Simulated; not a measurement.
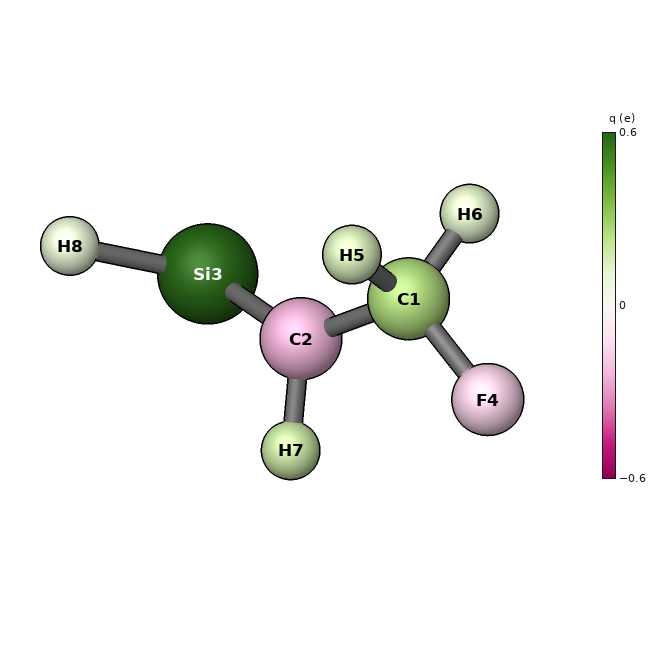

Atoms are coloured by their Mulliken charges. State: charge +1, singlet. Computed geometry: PBE-D4/def2-SVP optimisation. No frequency run is at hand to confirm it as a minimum. Properties computed with RKS PBE-D4/def2-SVP.

List the Mulliken charges.

```json
{"atom": "C1", "value (e)": "0.25"}
{"atom": "C2", "value (e)": "−0.24"}
{"atom": "Si3", "value (e)": "0.59"}
{"atom": "F4", "value (e)": "−0.15"}
{"atom": "H5", "value (e)": "0.15"}
{"atom": "H6", "value (e)": "0.12"}
{"atom": "H7", "value (e)": "0.19"}
{"atom": "H8", "value (e)": "0.10"}
```

Mulliken values depend strongly on the basis set and can even reverse the polarity of a bond.

Time and hardware: a run of the calculation behind this (8 atoms in its input) needed 35 s (wall time) on 2 threads of Arm Neoverse V1. The host was shared, and the program was a development build.
